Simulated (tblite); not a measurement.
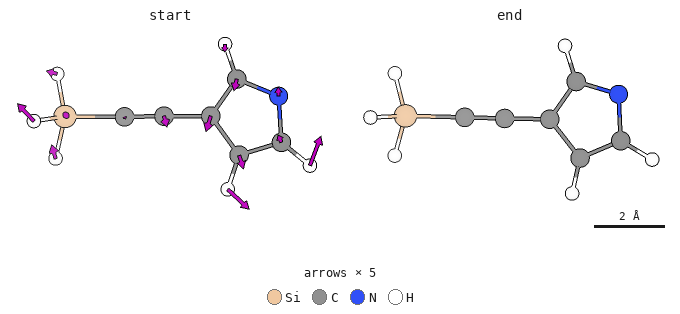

The structure of C6H6NSi (charge −1) before (left) and after (right) a relaxation, at one scale. The purple arrows give the displacements, 5 times their true length.

Style: ball-and-stick. Shown at a tilt.

Level of theory: GFN2-xTB geometry optimisation, gas phase (tblite 0.8.0). 

Summarise the run.

The largest move after the best rigid fit is that of an H atom, 0.19 Å. By element the largest moves are H 0.19 Å, C 0.10 Å, N 0.06 Å, Si 0.05 Å. Among the contacts that change: C–C 1.444 → 1.380 Å, H–Si 1.450 → 1.481 Å, C–C 1.393 → 1.422 Å, C–C 1.383 → 1.409 Å. Bond angles that change, for instance: N–C–H 129.2° → 120.0°, H–Si–H 112.8° → 105.6°, C–Si–H 106.9° → 113.8°. Over 51 geometry steps the energy falls by 41.7 kJ/mol. The run took 0.31 s on 1 thread of Arm Neoverse V1 (shared host).
